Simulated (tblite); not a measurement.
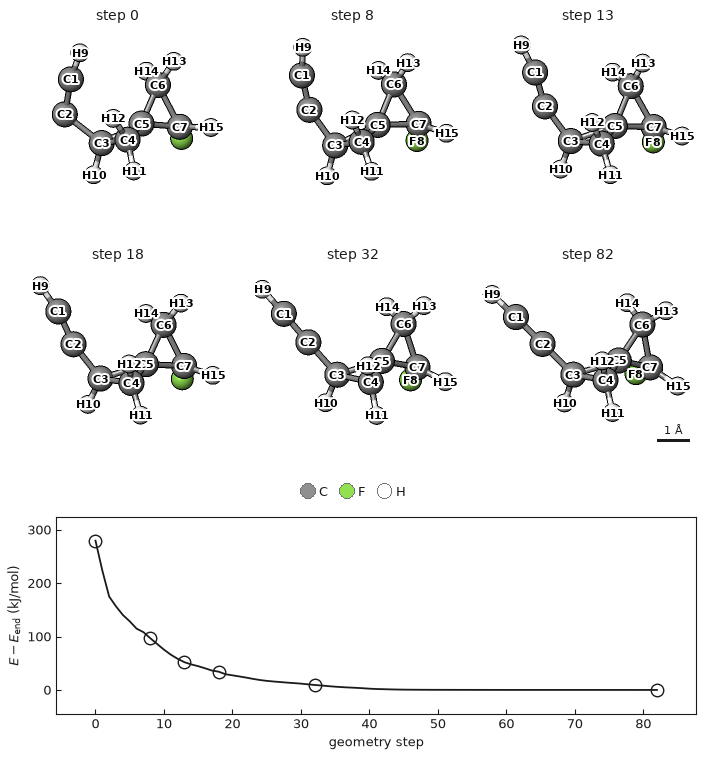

Frames of a relaxation of C7H7F (charge +1, multiplicity 2), marked on the history of the run. Style: ball-and-stick. Shown at a tilt.

All numbers below come from GFN2-xTB geometry optimisation, gas phase (tblite 0.8.0). 

Describe the path.

Answer. The atom that moves furthest after the best rigid fit is H9 (2.02 Å). By element the largest moves are H 2.02 Å, C 0.86 Å, F 0.53 Å. Some distances before and after: C1–C2 1.338 → 1.214 Å, C3–C5 1.421 → 1.526 Å, C2–C3 1.500 → 1.399 Å, C5–C7 1.429 → 1.512 Å. Bond angles that change, for instance: C1–C2–C3 114.2° → 179.4°, C6–C7–H15 110.5° → 123.8°, C5–C3–H10 128.3° → 118.4°. Over 82 geometry steps the energy falls by 279.6 kJ/mol. From step 0 to 8: H9 moves most (0.42 Å), energy −182.7 kJ/mol. From step 8 to 13: H9 moves most (0.57 Å), energy −44.9 kJ/mol. From step 13 to 18: H9 moves most (0.40 Å), energy −17.8 kJ/mol. From step 18 to 32: H9 moves most (0.45 Å), energy −24.8 kJ/mol. From step 32 to 82: F8 moves most (0.38 Å), energy −9.31 kJ/mol.

```json
{"step": "0", "E − E(0), kJ/mol": "0.00"}
{"step": "1", "E − E(0), kJ/mol": "-55.93"}
{"step": "2", "E − E(0), kJ/mol": "-104.72"}
{"step": "3", "E − E(0), kJ/mol": "-123.12"}
{"step": "4", "E − E(0), kJ/mol": "-139.20"}
{"step": "5", "E − E(0), kJ/mol": "-151.02"}
{"step": "6", "E − E(0), kJ/mol": "-164.76"}
{"step": "7", "E − E(0), kJ/mol": "-171.32"}
{"step": "8", "E − E(0), kJ/mol": "-182.71"}
{"step": "9", "E − E(0), kJ/mol": "-193.37"}
{"step": "10", "E − E(0), kJ/mol": "-204.10"}
{"step": "14", "E − E(0), kJ/mol": "-231.81"}
{"step": "18", "E − E(0), kJ/mol": "-245.42"}
{"step": "21", "E − E(0), kJ/mol": "-254.25"}
{"step": "25", "E − E(0), kJ/mol": "-262.56"}
{"step": "29", "E − E(0), kJ/mol": "-266.74"}
{"step": "33", "E − E(0), kJ/mol": "-271.26"}
{"step": "37", "E − E(0), kJ/mol": "-275.00"}
{"step": "40", "E − E(0), kJ/mol": "-277.18"}
{"step": "44", "E − E(0), kJ/mol": "-278.78"}
{"step": "48", "E − E(0), kJ/mol": "-279.27"}
{"step": "52", "E − E(0), kJ/mol": "-279.40"}
{"step": "55", "E − E(0), kJ/mol": "-279.45"}
{"step": "59", "E − E(0), kJ/mol": "-279.49"}
{"step": "63", "E − E(0), kJ/mol": "-279.51"}
{"step": "67", "E − E(0), kJ/mol": "-279.52"}
{"step": "71", "E − E(0), kJ/mol": "-279.53"}
{"step": "74", "E − E(0), kJ/mol": "-279.54"}
{"step": "78", "E − E(0), kJ/mol": "-279.56"}
{"step": "82", "E − E(0), kJ/mol": "-279.58"}
```

Run time: the GFN2-xTB geometry optimisation behind this (15 atoms in its input) needed 0.51 s on one thread of Arm Neoverse V1, with a peak memory of 0.18 GiB. The host was shared with other jobs, which can slow a run.
